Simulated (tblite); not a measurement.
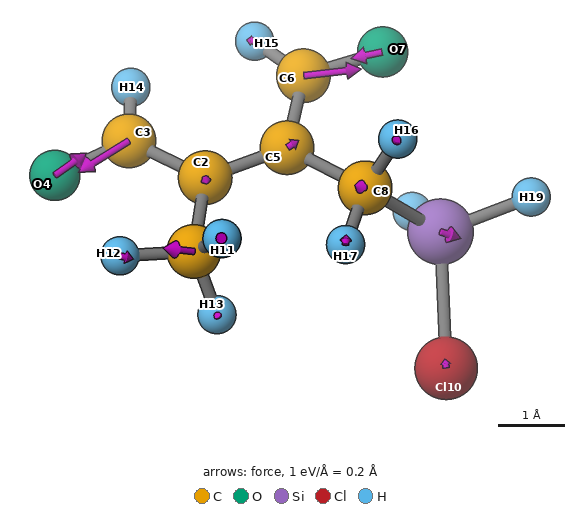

Starting geometry of C6H9ClO2Si with the computed forces as purple arrows. A ball-and-stick model, seen from a free direction.

Level of theory: GFN2-xTB geometry optimisation, gas phase (tblite). 

> What follows when this structure is relaxed?

It isn't relaxed: the largest force vector, on a C atom, is 4.75 eV/Å. The final displacements have little in common with the starting forces (cosine between the two patterns 0.13). The Cl atom moves most after the best rigid fit: 1.00 Å. By element the largest moves are Cl 1.00 Å, H 0.61 Å, O 0.56 Å, C 0.27 Å, Si 0.26 Å. Some distances before and after: O–Si 2.900 → 2.437 Å, C–Si 1.861 → 1.931 Å, C–O 1.268 → 1.206 Å, C–H 1.136 → 1.088 Å. Bond angles that change, for instance: H–Si–H 107.7° → 118.6°, C–C–H 124.7° → 115.6°, C–C–H 126.0° → 118.6°. Among other motions, groups turn about C–Si by about 30°, C–C by about 25°. Over 130 geometry steps the energy falls by 0.844 eV.

Cost: the GFN2-xTB geometry optimisation behind this (19 atoms in its input) needed 2.4 s of wall time on one thread of Arm Neoverse N1, with a peak memory of 0.18 GiB. The host was shared, so the time is rough.
